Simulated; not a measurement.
# AlH3: molecular dynamics

The plan is to follow the molecule's vibrations and see whether its bonds hold. The start is relaxed first. Runs: 250 steps of 0.25 fs at constant energy, with velocities drawn for 2000 K; 250 steps of 0.5 fs under a Langevin thermostat, set from 400 K to 10 K by a schedule.

All numbers below are computed with an electronic-structure code (RKS PBE-D4/def2-SVP).

**1. The system as given**

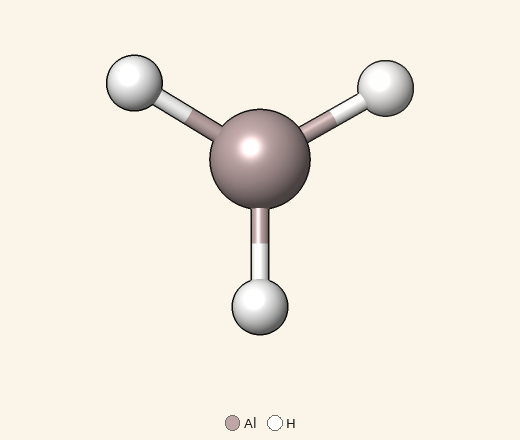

Start, viewed from a chosen angle; aluminium light grey, hydrogen white.

Structure file:

```xyz
4

Al    0.0000    0.0000    0.0000
H     0.0000    0.0000    1.5600
H     1.3510    0.0000   -0.7800
H    -1.3510    0.0000   -0.7800
```

**2. Preparing the start**

The input, input.yaml:

```yaml
crystal:
  periodic: [false, false, false]
  atoms:
    - { symbol: Al, position_ang: [0.0, 0.0, 0.0] }
    - { symbol: H, position_ang: [0.0, 0.0, 1.56] }
    - { symbol: H, position_ang: [1.351, 0.0, -0.78] }
    - { symbol: H, position_ang: [-1.351, 0.0, -0.78] }
basis:
  gaussian: { orbitals: def2-SVP }
hamiltonian:
  xc: pbe
  dispersion: d4
relax:
  f_tol: 0.02
  max_steps: 40
```

Run with:

```
> dft run input.yaml --threads 1 --pin off --max-ram 2048MiB --backend cpu --events-out ev --progress --plain --runs-dir out
```

Output, cut to the lines that bear on the results:

```text
Warning: RAYON_NUM_THREADS=1 ignored (pool sized by the plan → 1); use --threads N
[...]
Functional definition: PBE
[...]
367 factors; their error is unknown
[...]
mean field -6638.50813282 eV, -243.9606741386 hartree, gradient 1.6e-5 eV, S^2 0.000000; 0 other end points of the search recorded, 0 dependent functions left out
[...]
reference -6638.50816640 eV, -243.9606753728 hartree; 8, 8 occupied and 25, 25 virtual orbitals, 367 factors
relax step   1: F+E_penalty+E_count = -6638.53719704 eV  Δ(F+E_penalty+E_count) = +0.000e0 eV  max|allowed force component| = 5.768e-1 eV/Å  Δτ_max = 0.0000 Å  (20 SCF iters, accepted)
[...]
relax step   2: F+E_penalty+E_count = -6638.57022947 eV  Δ(F+E_penalty+E_count) = -3.303e-2 eV  max|allowed force component| = 1.126e-1 eV/Å  Δτ_max = 0.0324 Å  (20 SCF iters, accepted)
[...]
relax step   3: F+E_penalty+E_count = -6638.57166178 eV  Δ(F+E_penalty+E_count) = -1.432e-3 eV  max|allowed force component| = 8.306e-4 eV/Å  Δτ_max = 0.0085 Å  (20 SCF iters, accepted)
367 factors; their error is unknown
[...]
mean field -6638.54276904 eV, -243.9619469964 hartree, gradient 7.4e-5 eV, S^2 0.000000; 1 other end points of the search recorded, 0 dependent functions left out
[...]
reference -6638.54280272 eV, -243.9619482339 hartree; 8, 8 occupied and 25, 25 virtual orbitals, 367 factors
Total energy: -6638.57169545 eV, -243.9630100224 hartree
Atom 0 at    -0.000000     0.000000     0.000003 Å, force     0.000000     0.000000    -0.000002 eV/Å
Atom 1 at     0.000000    -0.000000     1.600884 Å, force    -0.000000    -0.000000     0.000831 eV/Å
Atom 2 at     1.386399    -0.000000    -0.800444 Å, force     0.000715    -0.000000    -0.000414 eV/Å
Atom 3 at    -1.386399    -0.000000    -0.800444 Å, force    -0.000715    -0.000000    -0.000414 eV/Å
Dipole moment:     0.000000    -0.000000     0.000005 e Å
```

Wall time 1.5 s (1 thread of Arm Neoverse V2, shared host); peak memory 0.081 GiB.

The steps of the relaxation:

```
step  energy from step 1 (eV)  largest force component (eV/Å)
   1                   0.0000                          0.5768
   2                  -0.0330                          0.1126
   3                  -0.0345                          0.0008
```

Step 1 is the start.

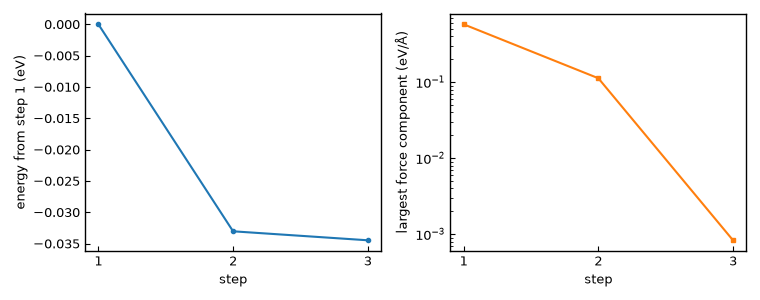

Energy and largest force along the relaxation.

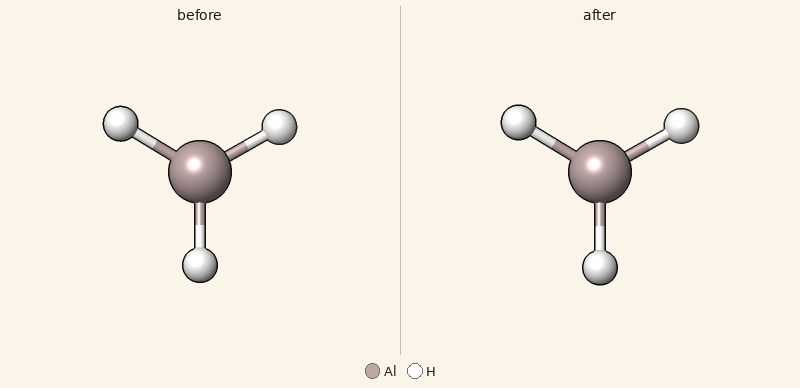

The structure before (left) and after (right), drawn at the same scale.

After: Bond lengths: Al1–H2 1.601 Å, Al1–H3 1.601 Å, Al1–H4 1.601 Å. Angles: H2–Al1–H3 120.0°, H2–Al1–H4 120.0°, H3–Al1–H4 120.0°.

**3. Run 1**

250 steps of 0.25 fs at constant energy, with velocities drawn for 2000 K, from the relaxed start.

The input, input.yaml:

```yaml
crystal:
  periodic: [false, false, false]
  atoms:
    - { symbol: Al, position_ang: [0.0, 0.0, 3.0e-06] }
    - { symbol: H, position_ang: [0.0, 0.0, 1.600884] }
    - { symbol: H, position_ang: [1.386399, 0.0, -0.800444] }
    - { symbol: H, position_ang: [-1.386399, 0.0, -0.800444] }
basis:
  gaussian: { orbitals: def2-SVP }
hamiltonian:
  xc: pbe
  dispersion: d4
md:
  timestep: 0.25
  n_steps: 250
  ensemble: nve
  temperature: 2000.0
  initial_velocities: maxwell_boltzmann
  seed: 931199
```

Run with:

```
> dft run input.yaml --threads 1 --pin off --max-ram 2048MiB --backend cpu --events-out ev --progress --plain --runs-dir out
```

Output, cut to the lines that bear on the results:

```text
Warning: RAYON_NUM_THREADS=1 ignored (pool sized by the plan → 1); use --threads N
[...]
[... 1 set-up line as earlier in the session ...]
[...]
367 factors; their error is unknown
[...]
mean field -6638.54276904 eV, -243.9619469964 hartree, gradient 2.2e-5 eV, S^2 0.000000; 0 other end points of the search recorded, 0 dependent functions left out
[...]
reference -6638.54280272 eV, -243.9619482339 hartree; 8, 8 occupied and 25, 25 virtual orbitals, 367 factors
md step     0: t =     0.00 fs  T =  2000.0 K  F+E_penalty+E_count = -6638.57166178 eV  E_kin = 0.517040 eV  conserved = -6638.05462178 eV  (20 SCF iters)
[...]
md step    19: t =     4.75 fs  T =   443.3 K  F+E_penalty+E_count = -6638.16861000 eV  E_kin = 0.114610 eV  conserved = -6638.05399966 eV  (22 SCF iters)
[...]
md step    38: t =     9.50 fs  T =  1162.6 K  F+E_penalty+E_count = -6638.35492310 eV  E_kin = 0.300561 eV  conserved = -6638.05436203 eV  (23 SCF iters)
[...]
md step    57: t =    14.25 fs  T =   182.5 K  F+E_penalty+E_count = -6638.10103792 eV  E_kin = 0.047187 eV  conserved = -6638.05385108 eV  (17 SCF iters)
[...]
md step    74: t =    18.50 fs  T =  1759.7 K  F+E_penalty+E_count = -6638.50951370 eV  E_kin = 0.454923 eV  conserved = -6638.05459081 eV  (22 SCF iters)
md step    75: t =    18.75 fs  T =  1755.8 K  F+E_penalty+E_count = -6638.50847950 eV  E_kin = 0.453922 eV  conserved = -6638.05455765 eV  (22 SCF iters)
```

**4. The output, continued: dynamics from the start**

The log, continued, cut to the lines that bear on the results:

```text
md step    76: t =    19.00 fs  T =  1732.6 K  F+E_penalty+E_count = -6638.50243166 eV  E_kin = 0.447915 eV  conserved = -6638.05451715 eV  (22 SCF iters)
[...]
md step   100: t =    25.00 fs  T =   887.4 K  F+E_penalty+E_count = -6638.28356320 eV  E_kin = 0.229417 eV  conserved = -6638.05414607 eV  (24 SCF iters)
[...]
md step   124: t =    31.00 fs  T =   750.4 K  F+E_penalty+E_count = -6638.24830354 eV  E_kin = 0.193990 eV  conserved = -6638.05431317 eV  (23 SCF iters)
[...]
md step   148: t =    37.00 fs  T =  1445.6 K  F+E_penalty+E_count = -6638.42826624 eV  E_kin = 0.373729 eV  conserved = -6638.05453755 eV  (22 SCF iters)
[...]
md step   170: t =    42.50 fs  T =   795.3 K  F+E_penalty+E_count = -6638.25974198 eV  E_kin = 0.205613 eV  conserved = -6638.05412923 eV  (23 SCF iters)
md step   171: t =    42.75 fs  T =   837.9 K  F+E_penalty+E_count = -6638.27075850 eV  E_kin = 0.216619 eV  conserved = -6638.05413988 eV  (23 SCF iters)
```

**5. The log goes on: dynamics from the start**

Output, continued, cut to the lines that bear on the results:

```text
md step   172: t =    43.00 fs  T =   885.0 K  F+E_penalty+E_count = -6638.28294063 eV  E_kin = 0.228790 eV  conserved = -6638.05415015 eV  (21 SCF iters)
[...]
md step   191: t =    47.75 fs  T =  1548.8 K  F+E_penalty+E_count = -6638.45488927 eV  E_kin = 0.400401 eV  conserved = -6638.05448832 eV  (22 SCF iters)
[...]
md step   210: t =    52.50 fs  T =   671.8 K  F+E_penalty+E_count = -6638.22782325 eV  E_kin = 0.173679 eV  conserved = -6638.05414387 eV  (20 SCF iters)
[...]
md step   229: t =    57.25 fs  T =   710.5 K  F+E_penalty+E_count = -6638.23781798 eV  E_kin = 0.183690 eV  conserved = -6638.05412820 eV  (23 SCF iters)
[...]
md step   248: t =    62.00 fs  T =   797.0 K  F+E_penalty+E_count = -6638.26020124 eV  E_kin = 0.206033 eV  conserved = -6638.05416855 eV  (23 SCF iters)
md step   249: t =    62.25 fs  T =   855.2 K  F+E_penalty+E_count = -6638.27525243 eV  E_kin = 0.221078 eV  conserved = -6638.05417399 eV  (24 SCF iters)
[...]
md step   250: t =    62.50 fs  T =   915.4 K  F+E_penalty+E_count = -6638.29084128 eV  E_kin = 0.236661 eV  conserved = -6638.05418028 eV  (21 SCF iters)
Total energy: -6638.29087529 eV, -243.9526900717 hartree
Atom 0 at     0.012661    -0.006062     0.009400 Å, force    -1.445235     0.307514    -0.970679 eV/Å
Atom 1 at    -0.143478     0.078403     1.643638 Å, force     0.293102    -0.106982    -0.523715 eV/Å
Atom 2 at     1.334297     0.070864    -0.965649 Å, force    -0.246592    -0.102504     0.568882 eV/Å
Atom 3 at    -1.529713     0.012983    -0.929523 Å, force     1.398726    -0.098028     0.925512 eV/Å
Dipole moment:     0.140962    -0.051344     0.101724 e Å
```

It took 91 s on 1 thread of Arm Neoverse V2, shared host; peak memory 0.074 GiB.

**6. Frames and traces**

The trajectory, every 10 steps (energies from step 0):

```
time (fs)  T (K)  potential energy change (meV/atom)  total energy change (meV/atom)
      0.0   2000                                 0.0                            0.00
      2.5   1192                                52.3                            0.11
      5.0    418                               102.4                            0.15
      7.5    718                                83.0                            0.11
     10.0   1214                                50.9                            0.05
     12.5    706                                83.7                            0.07
     15.0    282                               111.2                            0.19
     17.5   1558                                28.6                            0.00
     20.0   1494                                32.7                            0.08
     22.5    794                                78.1                            0.14
     25.0    887                                72.0                            0.12
     27.5   1358                                41.6                            0.08
     30.0   1177                                53.2                            0.03
     32.5    179                               117.9                            0.19
     35.0    933                                69.0                            0.05
     37.5   1387                                39.7                            0.04
     40.0    766                                79.9                            0.14
     42.5    795                                78.0                            0.12
     45.0   1343                                42.5                            0.09
     47.5   1587                                26.8                            0.04
     50.0    710                                83.5                            0.13
     52.5    672                                86.0                            0.12
     55.0   1286                                46.2                            0.02
     57.5    642                                87.9                            0.13
     60.0    453                               100.1                            0.13
     62.5    915                                70.2                            0.11
```

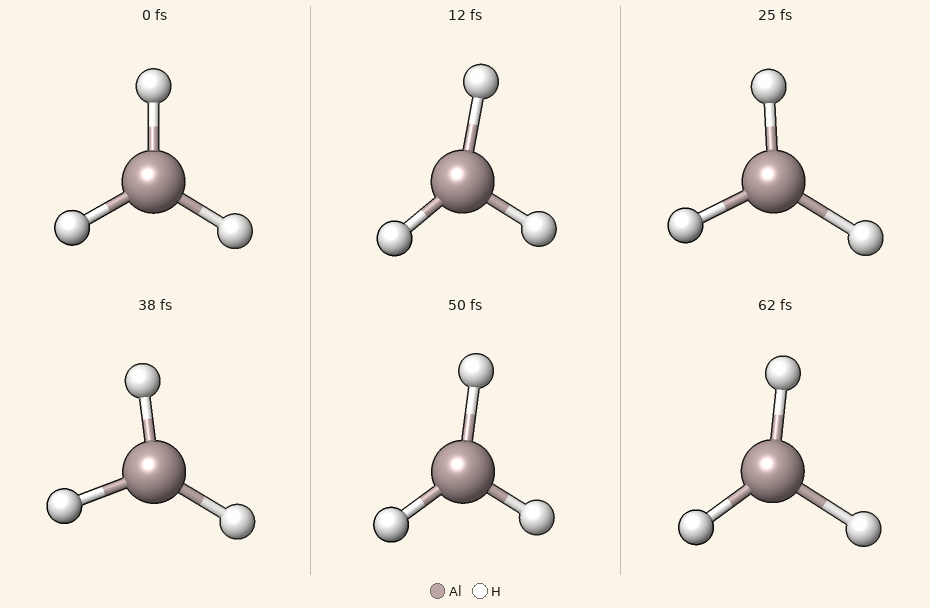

The system at six times, viewed from a chosen angle. Sticks join atoms within a bonding distance in each frame.

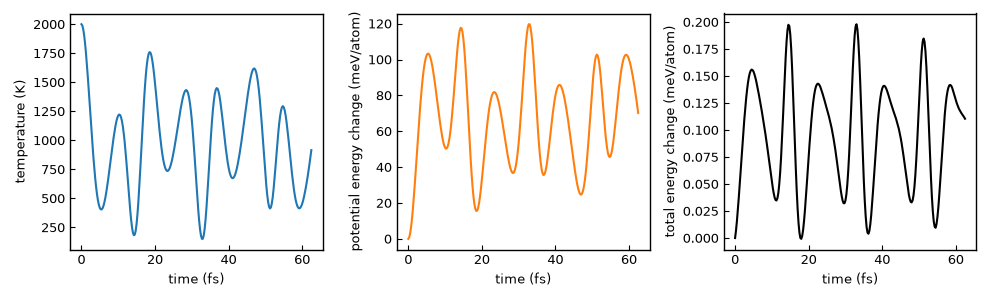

Time series of the run, each on its own scale.

(Part 1 of 2 ends here.)
